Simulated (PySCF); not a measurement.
```xyz
10

P    -0.0160    0.1035    0.2929
H    -0.4060    1.3684   -0.2352
H     1.3407    0.2192   -0.1279
H    -0.4432   -0.6568   -0.8301
O    -1.2826   -2.0001    2.6027
H    -0.8555   -1.2206    2.2113
H    -0.5997   -2.4294    3.1249
O    -1.7136   -2.9927   -0.0149
H    -1.6684   -2.7932    0.9358
H    -2.3277   -3.7245   -0.0985
```

Geometry: PBE0-D3(BJ)/def2-SVPD.

The calculation used PySCF 2.14.0, wB97M-D3(BJ)/def2-TZVPD, SCF density, gas phase.

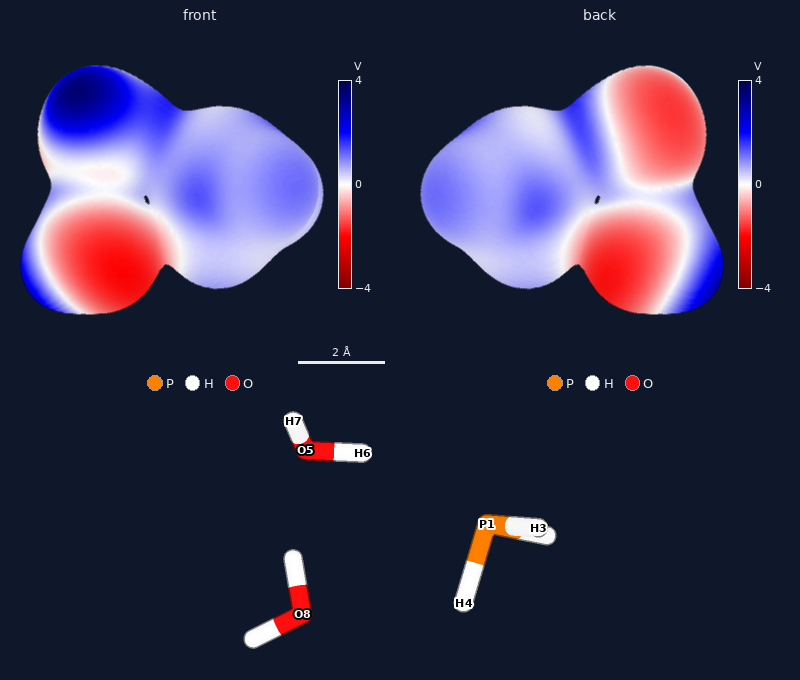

PH$_{3}$···H$_{2}$O···H$_{2}$O (SMILES P.O.O). The molecular electrostatic potential painted on the density surface at 0.004 e/bohr³, seen from the front and from behind; red is negative and blue positive. The bare structure is drawn below in the same view.

> Where is the surface potential most negative and most positive?

The most negative region (about −1.9 V) lies over O8, the most positive (about +3.4 V) over H7. O8 is a likely acceptor of a hydrogen bond.

> What dipole moment does the calculation give?

Its dipole moment is 1.51 D.

Time and hardware: the PySCF run behind this (10 atoms in its input) took 61 s on one thread of Arm Neoverse V2, with a peak memory of 0.63 GiB. The host was shared with other jobs.
